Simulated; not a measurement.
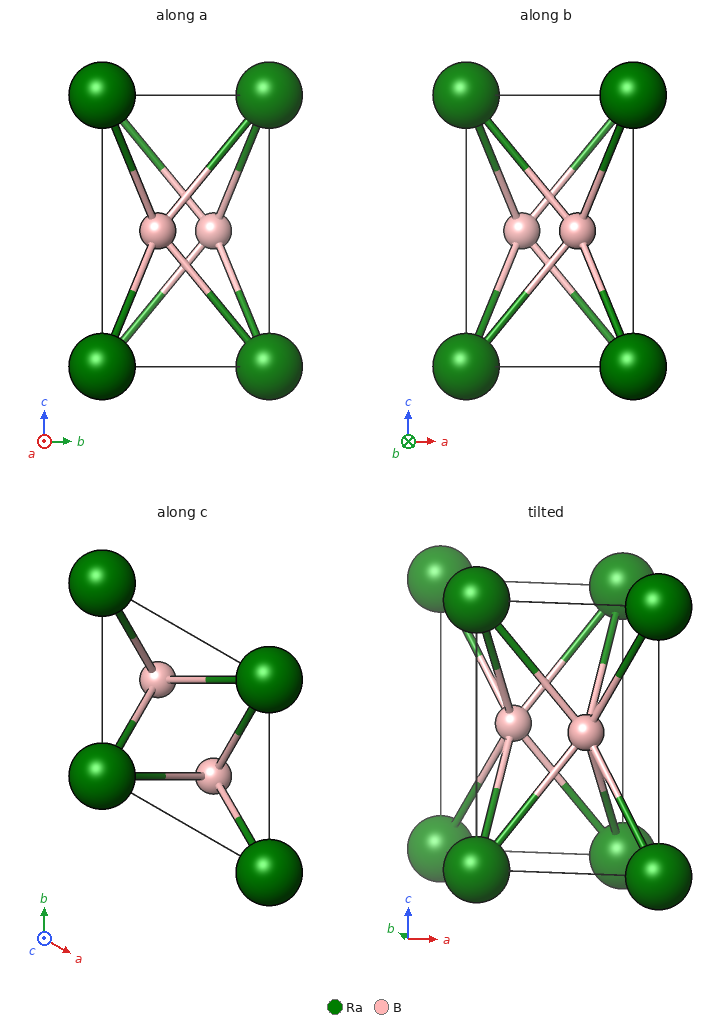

The image is a ball-and-stick drawing of a crystal, viewed along the a axis, along the b axis, along the c axis and slightly off an axis. The frame is the conventional unit cell; atoms at its boundary are shown with their periodic copies.

Lattice parameters: a = 3.849 Å, b = 3.849 Å, c = 5.414 Å, α = 90.00°, β = 90.00°, γ = 120.00°.

Put the structure into a table of Wyckoff sites.

Answer. Space group P6/mmm (No. 191).
```tsv
atom	site	x	y	z
Ra	1a	0.0000	0.0000	0.0000
B	2d	0.3333	0.6667	0.5000
```

Starting structure: a structure type filled with these elements by a generator (whether the compound takes this form wasn't checked). It was relaxed with DFT PBE, scalar-relativistic, plane waves, PAW under a constraint or pressure on the cell, so some stress remains.

At this level of theory the cell isn't at rest (stretched, at -14 GPa), so its distances can differ from those at equilibrium, the more so the softer the solid.

Cost: the PBE fixed-volume relaxation behind this (3 atoms in its input) took 8.3 s of wall time on 2 threads of Intel Xeon Platinum 8259CL (Skylake/Cascade Lake), with a peak memory of 0.55 GiB. The host was shared, so the time is rough. The program was a development build.
